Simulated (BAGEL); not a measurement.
**AlNH3SCl (SMILES [NH2][Al]([SH])[Cl]): HF/STO-3G (density fitting with qzvpp-jkfit)**

Aim: the vertical singlet–triplet gap of AlNH3SCl at HF/STO-3G (density fitting with qzvpp-jkfit), from 2 runs. 

The results are computed with BAGEL 1.2.2.

1 further run of the same task is left out (set aside as unsound or not needed).

## 1. Starting point

The species is AlNH3SCl (7 atoms), meant as a singlet with charge 0. SMILES: `[NH2][Al]([SH])[Cl]`. Geometry: relaxed at PBE0-D4/def2-TZVP. This is one conformer, not always the lowest.

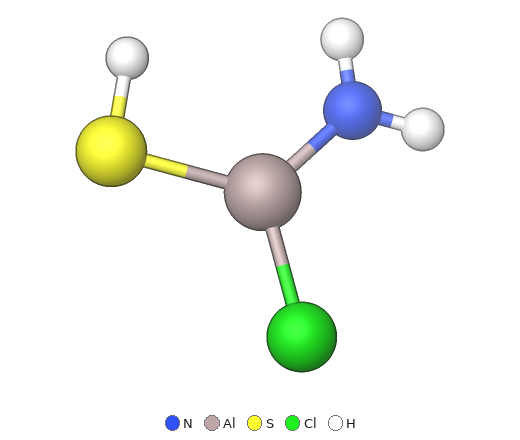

The structure, seen from a chosen angle (nitrogen blue, aluminium light grey, sulfur yellow, chlorine green, hydrogen white).

## 2. A single-point energy at HF/STO-3G (density fitting with qzvpp-jkfit)

Input file input.json:

```json
{ "bagel" : [

{
  "title" : "molecule",
  "basis" : "sto-3g",
  "df_basis" : "qzvpp-jkfit",
  "angstrom" : "true",
  "geometry" : [
    { "atom" : "N", "xyz" : [      -0.598800,       1.046400,       0.138100 ] },
    { "atom" : "Al", "xyz" : [      -0.190200,      -0.603900,      -0.292900 ] },
    { "atom" : "S", "xyz" : [       1.742400,      -1.506400,       0.120700 ] },
    { "atom" : "Cl", "xyz" : [      -1.622200,      -1.783300,      -1.255600 ] },
    { "atom" : "H", "xyz" : [       0.007900,       1.701500,       0.601700 ] },
    { "atom" : "H", "xyz" : [      -1.494400,       1.464800,      -0.053800 ] },
    { "atom" : "H", "xyz" : [       2.216500,      -0.387100,       0.696300 ] }
  ]
},

{ "title" : "hf" },

{ "title" : "print", "file" : "orbitals.molden", "orbitals" : "true" }

]}
```

The run is started by

```bash
BAGEL_NUM_THREADS=1 BAGEL input.json > input.out
```

Standard output:

```text
* using 1 threads per process

  ===============================================================
  ===============================================================

  *** Geometry ***

  { "atom" : "N", "xyz" : [     -1.131568,      1.977409,      0.260971 ] },
  { "atom" : "Al", "xyz" : [     -0.359426,     -1.141206,     -0.553501 ] },
  { "atom" : "S", "xyz" : [      3.292659,     -2.846683,      0.228090 ] },
  { "atom" : "Cl", "xyz" : [     -3.065514,     -3.369949,     -2.372740 ] },
  { "atom" : "H", "xyz" : [      0.014929,      3.215369,      1.137048 ] },
  { "atom" : "H", "xyz" : [     -2.824007,      2.768071,     -0.101667 ] },
  { "atom" : "H", "xyz" : [      4.188578,     -0.731513,      1.315816 ] },

  Number of auxiliary basis functions:      515

  Since a DF basis is specified, we compute 2- and 3-index integrals:
    o Being stored without compression. Storage requirement is 0.005 GB

  Number of basis functions:       35
  Number of electrons      :       56

    * METHOD: MOLECULE                             0.19

  *** RHF ***

  === Nuclear Repulsion ===
   244.2037823352

      * DIIS with orbital gradients will be used.

  === RHF iteration (sto-3g) ===
      0      -1142.34596901          0.01254380           0.03
      1      -1142.42306187          0.00282467           0.03
      2      -1142.42670927          0.00051778           0.03
      3      -1142.42689108          0.00009065           0.03
      4      -1142.42689667          0.00001819           0.03
      5      -1142.42689698          0.00000420           0.03
      6      -1142.42689699          0.00000084           0.03
      7      -1142.42689700          0.00000015           0.03
      8      -1142.42689700          0.00000004           0.03
      9      -1142.42689700          0.00000001           0.03
     10      -1142.42689700          0.00000000           0.03
    * SCF iteration converged.

    * Permanent dipole moment:
           (   -0.473752,    -1.242712,    -0.620845) a.u.

    * METHOD: HF                                   0.45

    * METHOD: PRINT                                0.01

  ===============================================================
```

Run time: 0.91 s. Hardware: 1 thread of AMD EPYC 7B13 (Zen 3), shared host; peak memory 0.08 GiB.

## 3. The triplet, same level

Input file job.json:

```json
{ "bagel": [

{
  "title": "molecule",
  "basis": "sto-3g",
  "df_basis": "qzvpp-jkfit",
  "angstrom": true,
  "geometry": [
    { "atom": "N", "xyz": [      -0.598800,       1.046400,       0.138100 ] },
    { "atom": "Al", "xyz": [      -0.190200,      -0.603900,      -0.292900 ] },
    { "atom": "S", "xyz": [       1.742400,      -1.506400,       0.120700 ] },
    { "atom": "Cl", "xyz": [      -1.622200,      -1.783300,      -1.255600 ] },
    { "atom": "H", "xyz": [       0.007900,       1.701500,       0.601700 ] },
    { "atom": "H", "xyz": [      -1.494400,       1.464800,      -0.053800 ] },
    { "atom": "H", "xyz": [       2.216500,      -0.387100,       0.696300 ] }
  ]
},

{ "title": "uhf", "nopen": 2 },

{ "title": "print", "file": "orbitals.molden", "orbitals": true }

]}
```

The run is started by

```bash
BAGEL_NUM_THREADS=1 BAGEL job.json > job.out
```

Standard output:

```text
* using 1 threads per process

  ===============================================================
  ===============================================================

  *** Geometry ***

  { "atom" : "N", "xyz" : [     -1.131568,      1.977409,      0.260971 ] },
  { "atom" : "Al", "xyz" : [     -0.359426,     -1.141206,     -0.553501 ] },
  { "atom" : "S", "xyz" : [      3.292659,     -2.846683,      0.228090 ] },
  { "atom" : "Cl", "xyz" : [     -3.065514,     -3.369949,     -2.372740 ] },
  { "atom" : "H", "xyz" : [      0.014929,      3.215369,      1.137048 ] },
  { "atom" : "H", "xyz" : [     -2.824007,      2.768071,     -0.101667 ] },
  { "atom" : "H", "xyz" : [      4.188578,     -0.731513,      1.315816 ] },

  Number of auxiliary basis functions:      515

  Since a DF basis is specified, we compute 2- and 3-index integrals:
    o Being stored without compression. Storage requirement is 0.005 GB

  Number of basis functions:       35
  Number of electrons      :       56

    * METHOD: MOLECULE                             0.19

  *** Open-shell HF ***

  === Nuclear Repulsion ===
   244.2037823352

      * DIIS with orbital gradients will be used.

  === UHF iteration (sto-3g) ===
      0      -1142.08067604          0.01850786           0.06
      1      -1142.14230267          0.00594877           0.06
      2      -1142.15728875          0.00471596           0.06
      3      -1142.16313586          0.00263332           0.06
      4      -1142.17181203          0.00133564           0.06
      5      -1142.17227981          0.00044692           0.06
      6      -1142.17250631          0.00009997           0.06
      7      -1142.17251481          0.00004468           0.06
      8      -1142.17252139          0.00002779           0.06
      9      -1142.17252255          0.00000391           0.06
     10      -1142.17252269          0.00000113           0.06
     11      -1142.17252270          0.00000074           0.06
     12      -1142.17252271          0.00000061           0.06
     13      -1142.17252271          0.00000054           0.06
     14      -1142.17252271          0.00000046           0.06
     15      -1142.17252271          0.00000033           0.06
     16      -1142.17252272          0.00000016           0.06
     17      -1142.17252272          0.00000008           0.06
     18      -1142.17252272          0.00000004           0.06
     19      -1142.17252272          0.00000003           0.06
     20      -1142.17252272          0.00000002           0.06
     21      -1142.17252272          0.00000001           0.06
     22      -1142.17252272          0.00000001           0.06
    * SCF iteration converged.

    * S^2 (UHF) is 2.0092

    * Permanent dipole moment:
           (   -2.504213,    -0.599429,    -1.166378) a.u.

    * METHOD: UHF                                  1.44

    * METHOD: PRINT                                0.01

  ===============================================================
```

It took 1.9 s on 1 thread of AMD EPYC 7B13 (Zen 3), shared host; peak memory 0.08 GiB.

## 4. Outcome

At HF/STO-3G (density fitting with qzvpp-jkfit):

```
                                        quantity           value
                           singlet: total energy  -1142.42690 Eh
                          singlet: dipole moment          3.73 D
                            singlet: HOMO energy        -7.37 eV
                            singlet: LUMO energy         8.76 eV
                          singlet: HOMO–LUMO gap        16.13 eV
                           triplet: total energy  -1142.17252 Eh
                          triplet: dipole moment          7.19 D
                                   triplet: ⟨S²⟩           2.009
vertical energy of the triplet above the singlet        6.922 eV
```

In words: At this shape the triplet lies 6.92 eV (160 kcal/mol) above the singlet. In a minimal basis such a difference can be off by several eV, whatever the method.
